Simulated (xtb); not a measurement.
# GFN-FF run of C4H7Br (SMILES C[C@@H]1C[C@@H]1Br)

What is the energy change on altering one bond length of C4H7Br at GFN-FF? 

Program for the calculation: xtb 6.7.1.

11 further runs of the same task are left out: 11 set aside as unsound or not needed.

## Step 1: The molecule

C4H7Br has 12 atoms, charge 0, and is taken as a singlet. SMILES: `C[C@@H]1C[C@@H]1Br`. The shape is that of a GFN2-xTB optimisation.

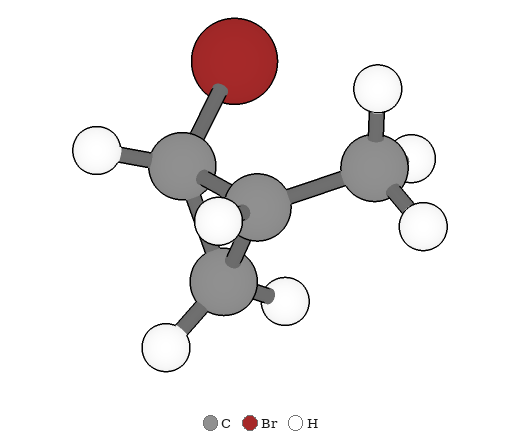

The structure, seen from a chosen angle (carbon grey, bromine red, hydrogen white).

## Step 2: Energy and gradient at GFN-FF

File mol.coord:

```
$coord
      0.574646817237      2.588471256467      0.851850742459  c
      0.601254161072     -0.256908266643      0.919616321288  c
      0.872240887344     -1.740796808744     -1.485816062748  c
     -1.572214341166     -1.775624461221     -0.068313599405  c
     -4.479274524984     -0.108319101464     -1.495680433119  br
      2.493833772146      3.314144985585      0.972453063732  h
     -0.502648251889      3.334875281172      2.436688454137  h
     -0.271893794811      3.275613469904     -0.888265764880  h
      1.505903851453     -1.027538580265      2.591022386736  h
      0.937682103039     -0.689031939561     -3.233718241721  h
      1.997799561693     -3.443005410023     -1.506017235021  h
     -2.157349138395     -3.471880425207      0.906161471281  h
$end
```

Started as:

```console
$ xtb mol.coord --gfnff --grad > xtb.out 2> xtb.err
```

The program printed:

```text
* xtb version 6.7.1
[...]
         ::                     SUMMARY                     ::
         :::::::::::::::::::::::::::::::::::::::::::::::::::::
         :: total energy              -1.824672517400 Eh    ::
         :: gradient norm              0.032063882093 Eh/a0 ::
         ::.................................................::
         :: bond energy               -1.951405909500 Eh    ::
         :: angle energy               0.044718675293 Eh    ::
         :: torsion energy             0.006790795278 Eh    ::
         :: repulsion energy           0.089583215612 Eh    ::
         :: electrostat energy        -0.006648130101 Eh    ::
         :: dispersion energy         -0.006422433537 Eh    ::
         :: HB energy                  0.000000000000 Eh    ::
         :: XB energy                  0.000000000000 Eh    ::
         :: bonded atm energy         -0.001288730444 Eh    ::
         :: external energy            0.000000000000 Eh    ::
         :: add. restraining           0.000000000000 Eh    ::
         :: total charge               0.000000000000 e     ::
[...]
molecular dipole:
                 x           y           z       tot (Debye)
 q only:        0.607       0.021       0.199       1.624
           -------------------------------------------------
          | TOTAL ENERGY               -1.824672517400 Eh   |
          | GRADIENT NORM               0.032063882093 Eh/α |
           -------------------------------------------------
########################################################################
[WARNING] Runtime exception occurred
-1- gfnff_setup: Could not read topology file.
########################################################################
[...]
```

Standard error:

```text
normal termination of xtb
```

Run time: 0.017 s. Hardware: 1 thread of Intel Xeon Platinum 8488C (Sapphire Rapids), shared host.

## Step 3: The distorted shape, same level

File mol.xyz:

```xyz
12
C4H7Br
C      0.15174     1.31215     0.44121
C      0.16582    -0.19356     0.47707
C      0.30922    -0.97880    -0.79583
C     -0.98433    -0.99723    -0.04572
Br    -2.52268    -0.11493    -0.80105
H      1.31968     1.75377     0.51460
H     -0.41834     1.70713     1.27987
H     -0.29623     1.67577    -0.47962
H      0.64454    -0.60136     1.36154
H      0.34385    -0.42223    -1.72078
H      0.90484    -1.87957    -0.80652
H     -1.29397    -1.89485     0.46995
```

Started as:

```console
$ xtb mol.xyz --gfnff --grad --chrg 0 -P 1 > run.log
```

The program printed:

```text
* xtb version 6.7.1
[...]
         ::                     SUMMARY                     ::
         :::::::::::::::::::::::::::::::::::::::::::::::::::::
         :: total energy              -1.812025884106 Eh    ::
         :: gradient norm              0.119063515550 Eh/a0 ::
         ::.................................................::
         :: bond energy               -1.932599979077 Eh    ::
         :: angle energy               0.044716976200 Eh    ::
         :: torsion energy             0.006722868318 Eh    ::
         :: repulsion energy           0.083427390117 Eh    ::
         :: electrostat energy        -0.006569878544 Eh    ::
         :: dispersion energy         -0.006421470923 Eh    ::
         :: HB energy                  0.000000000000 Eh    ::
         :: XB energy                  0.000000000000 Eh    ::
         :: bonded atm energy         -0.001301790197 Eh    ::
         :: external energy            0.000000000000 Eh    ::
         :: add. restraining           0.000000000000 Eh    ::
         :: total charge               0.000000000000 e     ::
[...]
molecular dipole:
                 x           y           z       tot (Debye)
 q only:        0.603       0.016       0.198       1.613
           -------------------------------------------------
          | TOTAL ENERGY               -1.812025884106 Eh   |
          | GRADIENT NORM               0.119063515550 Eh/α |
           -------------------------------------------------
########################################################################
[WARNING] Runtime exception occurred
-1- gfnff_setup: Could not read topology file.
########################################################################
[...]
```

Standard error:

```text
normal termination of xtb
```

Wall time 0.017 s (1 thread of Intel Xeon Platinum 8488C (Sapphire Rapids), shared host).

## Step 4: Results

Level: GFN-FF.

| quantity | value |
| --- | --- |
| first shape: steric energy (arbitrary zero) | -1.82467 Eh |
| first shape: dipole moment (from atomic charges) | 1.62 D |
| first shape: dispersion energy | -16.86 kJ/mol |
| first shape: largest force on an atom | 1.247 eV/Å |
| distorted shape: steric energy (arbitrary zero) | -1.81203 Eh |
| distorted shape: dipole moment (from atomic charges) | 1.61 D |
| distorted shape: dispersion energy | -16.86 kJ/mol |
| distorted shape: largest force on an atom | 4.193 eV/Å |
| energy change with the C1–H6 bond stretched from 1.088 to 1.251 Å | 0.344 eV |

In words: With the C1–H6 bond stretched from 1.088 to 1.251 Å the energy rises by 0.34 eV (7.9 kcal/mol). The first shape isn't relaxed at this level, so the change isn't measured from a minimum. The largest force (first shape) is 1.25 eV/Å: the shape isn't a stationary point for this species at this level.
